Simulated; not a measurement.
# Single-point calculation of GdCu$_{5}$ (part 1 of 3)

GdCu$_{5}$ (P6/mmm, 6 atoms in the cell), computed with DFT r2SCAN, scalar-relativistic, plane waves, PAW, spin-polarised.

The structure was built on a prototype by a generator; it need not be a known phase. Figures and captions count atoms from 1; the log counts them from 0 in places.

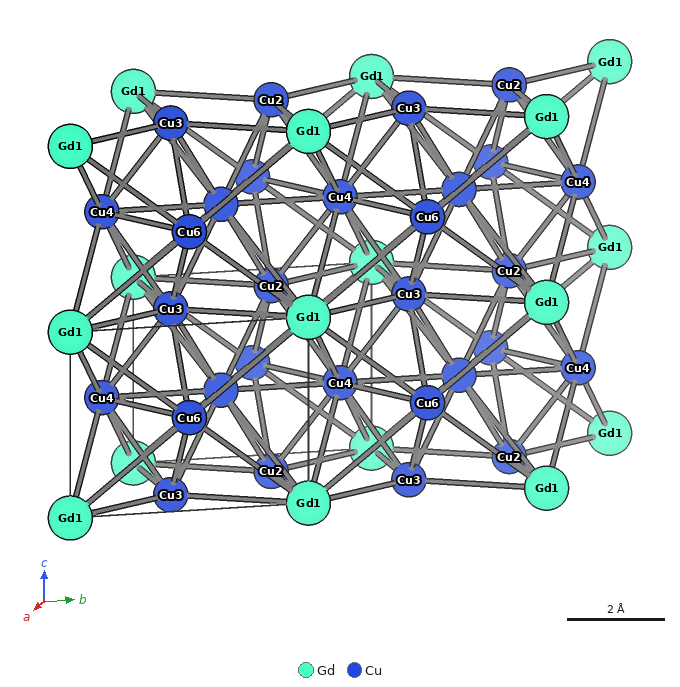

Fig. 1: The input geometry (ball-and-stick view of the cell of the calculation, repeated 1 × 2 × 2, seen slightly off an axis; atoms are numbered from 1 in the order of the input). An atom can appear more than once, as a periodic image.

**Summary**

```json
{"quantity": "outcome", "value": "converged"}
{"quantity": "space group (tolerance 0.01 Å)", "value": "P6/mmm (191)"}
{"quantity": "electrons treated", "value": "113"}
{"quantity": "free energy", "value": "−42503.4482 eV"}
{"quantity": "Fermi energy", "value": "15.345 eV"}
{"quantity": "gap on the k-point mesh", "value": "none (metallic)"}
{"quantity": "net moment of the cell", "value": "7.51 μB"}
{"quantity": "integrated absolute moment", "value": "7.59 μB"}
{"quantity": "pressure", "value": "−3.08 GPa"}
{"quantity": "largest force (length of the vector)", "value": "under 0.001 eV/Å"}
{"quantity": "hardware", "value": "8 threads of Arm Neoverse V2, 24 GiB of memory available, shared host"}
{"quantity": "wall time", "value": "26 s (CPU time 3.2 min)"}
{"quantity": "peak memory", "value": "1 GiB"}
```

**Notes**

The electronic state found may not be the lowest one. Warnings of the run: the state was not tested for a lower one.

**Input file**
```yaml
crystal:
  lattice:
    - [5.13362098, 0.0, 0.0]
    - [-2.56681049, 4.44584619, 0.0]
    - [0.0, 0.0, 3.97297624]
  atoms:
    - { symbol: Gd, position: [0.0, 0.0, 0.0], spin: 7.0 }
    - { symbol: Cu, position: [0.3333333333, 0.6666666667, 0.0] }
    - { symbol: Cu, position: [0.6666666667, 0.3333333333, 0.0] }
    - { symbol: Cu, position: [0.5, 0.0, 0.5] }
    - { symbol: Cu, position: [0.5, 0.5, 0.5] }
    - { symbol: Cu, position: [0.0, 0.5, 0.5] }
basis:
  ecutwfc: 500
kpoints:
  mp_grid: { grid: [6, 6, 4] }
hamiltonian:
  xc: r2scan
scf:
  occupations: { method: gaussian, width: 0.1 }
  lower_state_search: "off"
output:
  forces: true
  stress: true
  eigenvalues: true
  populations: true
  hubbard: { sites: [{ species: Gd, l: f }] }
magnetization:
  spin_polarized: true
```

Run as:
```bash
dft run input.yaml --threads 8 --pin off --max-ram 14336MiB --backend cpu --events-out ev --progress --plain --runs-dir out
```

**Output**
```
Gd: projections on atomic orbitals take those of the free atom [Kr 4d10] 4f7 5s2 5p6 5d1 6s2, of charge +0.00 (hamiltonian.pseudopotentials.projection_atoms); the dataset's partial waves leave at most 2.5e-4 of an orbital's norm unspanned inside its sphere
Engine: dft, aarch64-unknown-linux-gnu
Pseudopotentials: kind: paw
Pseudopotential: Gd, paw, valence charge 18, recommended cutoff 500 eV (meta_gga), Gd.paw
Pseudopotential: Cu, paw, valence charge 19, recommended cutoff 500 eV (meta_gga), Cu.paw
Functional definition: r2SCAN
  parameter k0 = 0.174
  parameter k1 = 0.065
  parameter a1 = 4.9479
  exchange = r2scan_x(k0 = k0, k1 = k1, a1 = a1)
  correlation = r2scan_c
Crystal: 6 atoms, lattice volume = 90.676 Å³
Basis set: ecut = 500 eV, 2295 PW (Γ), exchange–correlation on 160×160×120 points (64 copies of the dense FFT grid, shifted against one another)
Bands: 72, of which v1, the nominal top of the filled ones, is band 57 counted from 1 (56 counted from 0)
Symmetry: 24 space group operations
Space group: P6/mmm (ITA 191), of the structure as read, at distance tolerance 4.5e-5 Å
Magnetic group: BNS 191.233 (UNI 1463), of the structure as read, at distance tolerance 4.5e-5 Å
k-points: 21 of 144
Non-local potential: Gd, projectors of the file, l = 0: 3, l = 1: 2, l = 2: 2, l = 3: 3
Non-local potential: Cu, projectors of the file, l = 0: 3, l = 1: 2, l = 2: 3, l = 3: 1
PAW form: soft (Blöchl's): semilocal exchange-correlation on the pseudo side does not see the compensation charge
PAW frozen core: Gd, regenerated for the run's functional (the file was generated under x = pbe(κ = 0.804, μ = 0.2195149727645171), c = pbe(β = 0.06672455060314922))
PAW frozen core: Cu, regenerated for the run's functional (the file was generated under x = pbe(κ = 0.804, μ = 0.2195149727645171), c = pbe(β = 0.06672455060314922))
PAW one-centre angular grid: Gd, 2702 points (default); XC on 224 Gauss nodes
PAW one-centre angular grid: Cu, 590 points (default); XC on 160 Gauss nodes
Initial density: superposition of atomic densities (chi_scale 0.1, normalization cell, long waves kept (reshape's long-wave potential 0.00 eV rms))
Starting moments: Σ|m| = 7 μB on 1 of 6 sites
Initial wavefunctions: pseudopotential atomic-orbital guess
Functional: x = r2scan, c = r2scan; τ floored in thin density (d = 2e-4 eV/Å³)
```
